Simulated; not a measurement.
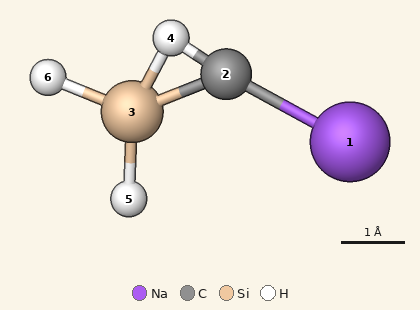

*The input geometry (ball-and-stick view, seen at a tilt; atoms are numbered from 1 in the order of the input). Sticks mark near contacts.*

Bond lengths as drawn: C–H 1.06 Å, C–Na 2.28 Å, C–Si 1.73 Å and H–Si 1.44 to 1.48 Å.

**Run report: CH$_{3}$NaSi, geometry relaxation**

CH$_{3}$NaSi, computed with RKS PBE/def2-SVP.

It belongs to a series of runs on one base structure; here: end point B relaxed. Figures and captions count atoms from 1; the log counts them from 0 in places.

## The input
```yaml
crystal:
  periodic: [false, false, false]
  atoms:
    - { symbol: Na, position_ang: [-1.93573, -1.01859, -1.6961] }
    - { symbol: C, position_ang: [-0.43176, -0.74893, -0.00896] }
    - { symbol: Si, position_ang: [0.59125, 0.61615, 0.3064] }
    - { symbol: H, position_ang: [0.28155, -0.70877, 0.77785] }
    - { symbol: H, position_ang: [0.48891, 1.78849, -0.59418] }
    - { symbol: H, position_ang: [1.60965, 0.95349, 1.31349] }
basis:
  gaussian: { orbitals: def2-SVP }
hamiltonian:
  xc: pbe
relax:
  f_tol: 0.02
  max_steps: 50
```

Machine: 1 thread of Intel Xeon @ 2.50GHz (Skylake/Cascade Lake), 189 GiB of memory available, shared host.

Command:
```bash
dft run input.yaml --threads 1 --pin off --max-ram 2048MiB --backend cpu --events-out ev --progress --plain --runs-dir out
```

## The program's output
```
The last accepted step is kept in [file] (removed where the run ends without a failure and the disk answers)
Engine: dft, x86_64-unknown-linux-gnu
Functional definition: PBE
  parameter kappa = 0.804
  parameter beta = 0.06672455060314922
  exchange = pbe_x(kappa = kappa, mu = beta*pi^2/3)
  correlation = pbe_c(beta = beta)
703 factors; their error is unknown
mean field evaluation 1: about -13345.8645 eV, gradient 7.3e1 eV
mean field evaluation 2: about -13251.1638 eV, gradient 1.2e2 eV
mean field evaluation 4: about -13360.9385 eV, gradient 1.1e1 eV
mean field evaluation 8: about -13361.4493 eV, gradient 3.2e-1 eV
mean field evaluation 16: about -13361.3757 eV, gradient 5.4e-5 eV
mean field -13361.37574134 eV, -491.0215018285 hartree, gradient 5.4e-5 eV, S^2 0.000000; 0 other end points of the search recorded, 0 dependent functions left out
the calculation of the forces begins
reference -13361.37579535 eV, -491.0215038133 hartree; 17, 17 occupied and 45, 45 virtual orbitals, 703 factors
relax step   1: F+E_penalty+E_count = -13361.37574134 eV  Δ(F+E_penalty+E_count) = +0.000e0 eV  max|allowed force component| = 5.615e0 eV/Å  Δτ_max = 0.0000 Å  (26 SCF iters, accepted)
these checks for a lower state are left out or cut short: starts, cluster_reference, orbital_swaps, neighbouring_geometries, increment
703 factors; their error is unknown
mean field -13362.46132601 eV, -491.0613963291 hartree, gradient 1.5e-5 eV, S^2 0.000000; 0 other end points of the search recorded, 0 dependent functions left out
[... from here on the field's lines of each further geometry are left out, up to the last ...]
relax step   2: F+E_penalty+E_count = -13362.46132601 eV  Δ(F+E_penalty+E_count) = -1.086e0 eV  max|allowed force component| = 3.363e0 eV/Å  Δτ_max = 0.1397 Å  (26 SCF iters, accepted)
relax step   3: F+E_penalty+E_count = -13363.19032664 eV  Δ(F+E_penalty+E_count) = -7.290e-1 eV  max|allowed force component| = 1.163e0 eV/Å  Δτ_max = 0.1968 Å  (33 SCF iters, accepted)
relax step   4: F+E_penalty+E_count = -13363.47559484 eV  Δ(F+E_penalty+E_count) = -2.853e-1 eV  max|allowed force component| = 1.028e0 eV/Å  Δτ_max = 0.1963 Å  (27 SCF iters, accepted)
relax step   5: F+E_penalty+E_count = -13363.61661198 eV  Δ(F+E_penalty+E_count) = -1.410e-1 eV  max|allowed force component| = 1.123e0 eV/Å  Δτ_max = 0.1951 Å  (26 SCF iters, accepted)
relax step   6: F+E_penalty+E_count = -13363.67549237 eV  Δ(F+E_penalty+E_count) = -5.888e-2 eV  max|allowed force component| = 8.172e-1 eV/Å  Δτ_max = 0.1108 Å  (26 SCF iters, accepted)
relax step   7: F+E_penalty+E_count = -13363.63190271 eV  Δ(F+E_penalty+E_count) = +4.359e-2 eV  max|allowed force component| = 5.128e-1 eV/Å  Δτ_max = 0.1997 Å  (27 SCF iters, rejected (line search))
relax step   8: F+E_penalty+E_count = -13363.70594556 eV  Δ(F+E_penalty+E_count) = -3.045e-2 eV  max|allowed force component| = 1.077e-1 eV/Å  Δτ_max = 0.0980 Å  (28 SCF iters, accepted)
relax step   9: F+E_penalty+E_count = -13363.69832396 eV  Δ(F+E_penalty+E_count) = +7.622e-3 eV  max|allowed force component| = 1.743e-1 eV/Å  Δτ_max = 0.0837 Å  (27 SCF iters, rejected (line search))
relax step  10: F+E_penalty+E_count = -13363.71118049 eV  Δ(F+E_penalty+E_count) = -5.235e-3 eV  max|allowed force component| = 2.319e-2 eV/Å  Δτ_max = 0.0410 Å  (26 SCF iters, accepted)
relax step  11: F+E_penalty+E_count = -13363.71295188 eV  Δ(F+E_penalty+E_count) = -1.771e-3 eV  max|allowed force component| = 3.825e-2 eV/Å  Δτ_max = 0.0500 Å  (27 SCF iters, accepted)
relax step  12: F+E_penalty+E_count = -13363.71368948 eV  Δ(F+E_penalty+E_count) = -7.376e-4 eV  max|allowed force component| = 3.006e-2 eV/Å  Δτ_max = 0.0464 Å  (27 SCF iters, accepted)
the calculation of the forces begins
reference -13363.71377567 eV, -491.1074230052 hartree; 17, 17 occupied and 45, 45 virtual orbitals, 703 factors
relax step  13: F+E_penalty+E_count = -13363.71373228 eV  Δ(F+E_penalty+E_count) = -4.281e-5 eV  max|allowed force component| = 8.477e-3 eV/Å  Δτ_max = 0.0087 Å  (21 SCF iters, accepted)
```

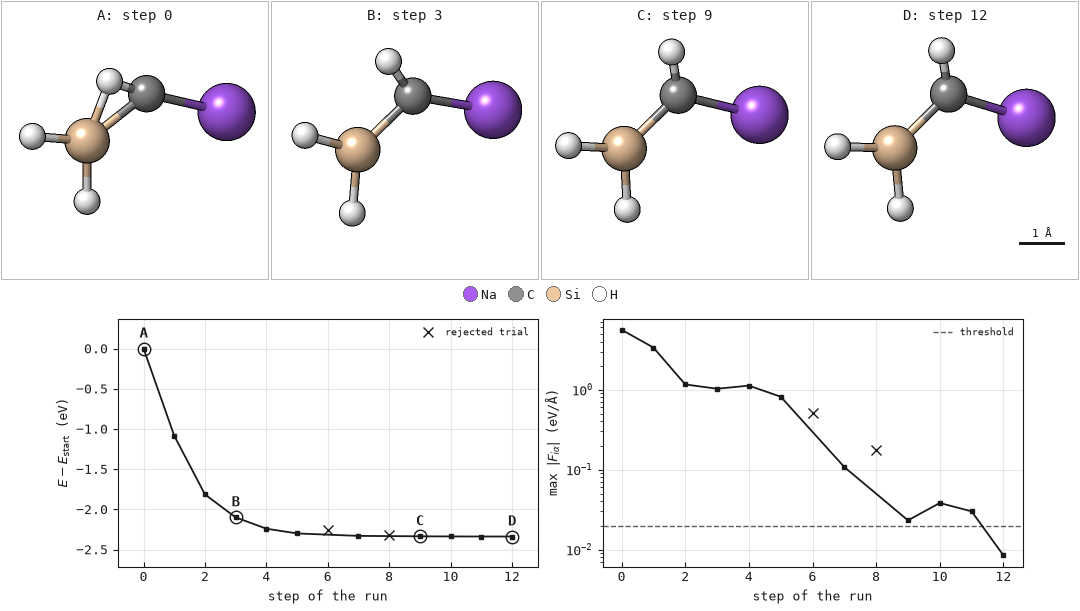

*Frames of the relaxation (ball-and-stick view, seen at a tilt) above the curves, on which the letters mark them (the first geometry is step 0 here and step 1 in the log).*

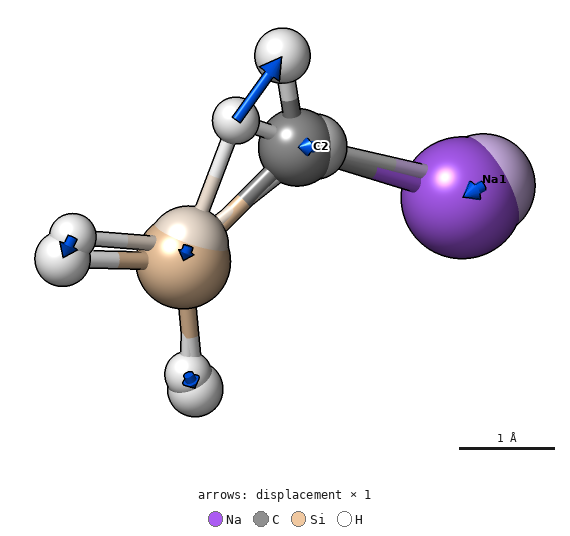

*Start (faint) and end (solid) with the displacements as blue arrows, at true length (ball-and-stick view, seen at a tilt). The two geometries are laid on each other by the best rigid fit.*

H4 moves most after the best rigid fit: 0.84 Å. By element the largest moves are H 0.84 Å, Na 0.28 Å, C 0.20 Å, Si 0.18 Å. Among the contacts that change: Si3–H4 1.440 → 2.432 Å, C2–H4 1.063 → 1.110 Å, Si3–H6 1.471 → 1.517 Å, Si3–H5 1.482 → 1.511 Å. Bonds break: Si3–H4 (1.44 → 2.43 Å). Among the angles that change: Si3–C2–H4 55.9° → 116.5°, Na1–C2–H4 175.3° → 126.3°, Na1–C2–Si3 128.1° → 117.2°. Over 12 geometry steps the energy falls by 2.338 eV. The largest force component goes from 5.6 to 0.0085 eV/Å. The line search rejected the trial steps at points 6, 8 (counted from 0) and went back. (Atoms are counted from 1 in the order of the input.)

```
703 factors; their error is unknown
mean field -13363.71373228 eV, -491.1074214109 hartree, gradient 1.6e-5 eV, S^2 0.000000; 1 other end points of the search recorded, 0 dependent functions left out
the calculation of the forces begins
reference -13363.71377567 eV, -491.1074230052 hartree; 17, 17 occupied and 45, 45 virtual orbitals, 703 factors
Total energy: -13363.71377567 eV, -491.1074230052 hartree
Atom 0 at    -1.762315    -0.834473    -1.594842 Å, force    -0.007163    -0.001879    -0.007389 eV/Å
Atom 1 at    -0.277346    -0.686793     0.103804 Å, force     0.002720    -0.000545     0.001300 eV/Å
Atom 2 at     0.623504     0.776827     0.237740 Å, force     0.008477     0.003726     0.007413 eV/Å
Atom 3 at    -0.069016    -1.468466     0.863975 Å, force    -0.001227     0.001045    -0.000186 eV/Å
Atom 4 at     0.408548     1.897641    -0.753055 Å, force    -0.002489    -0.004419     0.000978 eV/Å
Atom 5 at     1.680495     1.197105     1.240878 Å, force    -0.000318     0.002072    -0.002115 eV/Å
Dipole moment:    -0.926845    -0.274463    -0.941439 e Å
```

## Trajectory as extended XYZ (Å, eV, eV/Å), 13 frames, from step=1 to step=13
```
6
Properties=species:S:1:pos:R:3:forces:R:3 step=1 energy=-13361.37574
Na   -1.9357   -1.0186   -1.6961    0.3695   0.0173   0.4384
C    -0.4318   -0.7489   -0.0090   -0.9026   0.7332  -1.5009
Si    0.5913    0.6161    0.3064   -0.6854   4.1410  -3.4234
H     0.2816   -0.7088    0.7779    0.4792  -5.6149   4.0797
H     0.4889    1.7885   -0.5942    0.3145   1.0500  -0.3010
H     1.6097    0.9535    1.3135    0.4247  -0.3266   0.7072
6
Properties=species:S:1:pos:R:3:forces:R:3 step=2 energy=-13362.46133
Na   -1.8824   -1.0239   -1.6331   -0.0258  -0.0674   0.0102
C    -0.4362   -0.7541   -0.0137    0.4626   0.9187  -0.0439
Si    0.5477    0.6565    0.2319   -0.3368   2.4983  -2.0150
H     0.2692   -0.8071    0.8368   -0.2914  -3.3626   1.8140
H     0.5286    1.9186   -0.6258    0.1270   0.2068   0.0349
H     1.5770    0.8918    1.3023    0.0644  -0.1938   0.1998
6
Properties=species:S:1:pos:R:3:forces:R:3 step=3 energy=-13363.19033
Na   -1.8632   -1.0259   -1.6069   -0.1285  -0.1210  -0.0757
C    -0.3972   -0.7152   -0.0068    0.9758   0.2815   0.9955
Si    0.5310    0.7394    0.1515    0.2652   0.3754   0.0678
H     0.2345   -0.9800    0.9242   -1.0361  -1.1629  -0.4923
H     0.5532    1.9956   -0.6389   -0.0607   0.5023  -0.4040
H     1.5456    0.8680    1.2754   -0.0157   0.1247  -0.0914
6
Properties=species:S:1:pos:R:3:forces:R:3 step=4 energy=-13363.47559
Na   -1.8662   -1.0393   -1.5993   -0.0312  -0.0770   0.0155
C    -0.3615   -0.6760    0.0082    0.7760  -0.1393   1.0278
Si    0.5636    0.7844    0.1586    0.0817   0.2311  -0.0479
H     0.1498   -1.1566    0.9375   -0.9038  -0.1130  -1.0216
H     0.5517    2.0528   -0.6787   -0.0861  -0.1276  -0.0272
H     1.5664    0.9166    1.2722    0.1635   0.2257   0.0535
6
Properties=species:S:1:pos:R:3:forces:R:3 step=5 energy=-13363.61661
Na   -1.8656   -1.0536   -1.5856    0.0028  -0.0155   0.0165
C    -0.3350   -0.6354    0.0112    0.6674  -0.4473   1.0886
Si    0.6031    0.8189    0.1872    0.0314  -0.2871   0.2169
H     0.0344   -1.3075    0.8928   -0.6107   0.6007  -1.1229
H     0.5344    2.0372   -0.6944   -0.0596   0.0237  -0.0847
H     1.6326    1.0222    1.2872   -0.0314   0.1255  -0.1144
6
Properties=species:S:1:pos:R:3:forces:R:3 step=6 energy=-13363.67549
Na   -1.8500   -1.0406   -1.5730   -0.0118   0.0149  -0.0224
C    -0.3163   -0.6306    0.0235    0.4607  -0.3684   0.8172
Si    0.6278    0.8154    0.2150   -0.1393  -0.1742  -0.0493
H    -0.0409   -1.3782    0.8528   -0.2960   0.5853  -0.7616
H     0.5177    2.0173   -0.6988   -0.0393  -0.0916   0.0023
H     1.6656    1.0987    1.2789    0.0257   0.0341   0.0138
6
Properties=species:S:1:pos:R:3:forces:R:3 step=7 energy=-13363.63190 accepted=F
Na   -1.8714   -0.9099   -1.4870   -0.0190   0.0118  -0.0902
C    -0.2883   -0.6260    0.0952    0.1639  -0.5129  -0.2846
Si    0.6827    0.7846    0.1983    0.0165   0.1581   0.2739
H    -0.0042   -1.5043    0.7204   -0.2061   0.2858   0.2215
H     0.5388    1.9075   -0.7990   -0.0930   0.0905   0.0877
H     1.5462    1.2299    1.3706    0.1377  -0.0334  -0.2085
6
Properties=species:S:1:pos:R:3:forces:R:3 step=8 energy=-13363.70595
Na   -1.8425   -0.9462   -1.5479    0.0259   0.0218  -0.0129
C    -0.2436   -0.6689    0.0309   -0.0807  -0.0358   0.1077
Si    0.6427    0.7973    0.2244   -0.0315   0.0206   0.0139
H    -0.0819   -1.4266    0.8314    0.0554   0.0350  -0.0933
H     0.4809    1.9544   -0.7355    0.0210  -0.0580  -0.0044
H     1.6482    1.1718    1.2952    0.0100   0.0165  -0.0110
6
Properties=species:S:1:pos:R:3:forces:R:3 step=9 energy=-13363.69832 accepted=F
Na   -1.8118   -0.8712   -1.5577   -0.0130   0.0155  -0.0435
C    -0.2899   -0.6587    0.0936    0.1743  -0.1222  -0.0480
Si    0.6304    0.7894    0.2531   -0.0342   0.0148  -0.0945
H    -0.0417   -1.4820    0.7953   -0.1105   0.0461   0.1448
H     0.4668    1.8822   -0.7754   -0.0456   0.0907   0.0696
H     1.6501    1.2221    1.2896    0.0290  -0.0449  -0.0283
6
Properties=species:S:1:pos:R:3:forces:R:3 step=10 energy=-13363.71118
Na   -1.8216   -0.9141   -1.5626    0.0112   0.0143  -0.0138
C    -0.2654   -0.6691    0.0604    0.0006  -0.0120   0.0232
Si    0.6320    0.7932    0.2328   -0.0033   0.0038   0.0028
H    -0.0659   -1.4437    0.8320   -0.0020   0.0119  -0.0048
H     0.4685    1.9331   -0.7451   -0.0161  -0.0175   0.0037
H     1.6562    1.1825    1.2811    0.0095  -0.0005  -0.0111
6
Properties=species:S:1:pos:R:3:forces:R:3 step=11 energy=-13363.71295
Na   -1.7933   -0.8759   -1.5780    0.0070   0.0084  -0.0063
C    -0.2690   -0.6774    0.0832    0.0002   0.0144  -0.0016
Si    0.6285    0.7877    0.2359   -0.0080  -0.0383   0.0149
H    -0.0710   -1.4606    0.8457    0.0093   0.0249  -0.0007
H     0.4390    1.9166   -0.7507   -0.0086  -0.0145   0.0075
H     1.6697    1.1915    1.2624    0.0001   0.0051  -0.0137
6
Properties=species:S:1:pos:R:3:forces:R:3 step=12 energy=-13363.71369
Na   -1.7672   -0.8417   -1.5953    0.0089   0.0032   0.0087
C    -0.2762   -0.6834    0.1026   -0.0167  -0.0301  -0.0048
Si    0.6246    0.7792    0.2401    0.0174   0.0143   0.0031
H    -0.0713   -1.4690    0.8602   -0.0006   0.0136  -0.0038
H     0.4110    1.8985   -0.7526    0.0010   0.0006   0.0063
H     1.6830    1.1981    1.2435   -0.0100  -0.0016  -0.0095
6
Properties=species:S:1:pos:R:3:forces:R:3 step=13 energy=-13363.71373
Na   -1.7623   -0.8345   -1.5948   -0.0072  -0.0019  -0.0074
C    -0.2773   -0.6868    0.1038    0.0027  -0.0005   0.0013
Si    0.6235    0.7768    0.2377    0.0085   0.0037   0.0074
H    -0.0690   -1.4685    0.8640   -0.0012   0.0010  -0.0002
H     0.4085    1.8976   -0.7531   -0.0025  -0.0044   0.0010
H     1.6805    1.1971    1.2409   -0.0003   0.0021  -0.0021
```

## Results in brief

```csv
quantity,value
outcome,converged
total energy,−13363.7138 eV
mean-field energy,−13363.7138 eV
largest force (length of the vector) at the end,0.012 eV/Å
wall time,50 s
peak memory,0.14 GiB
```
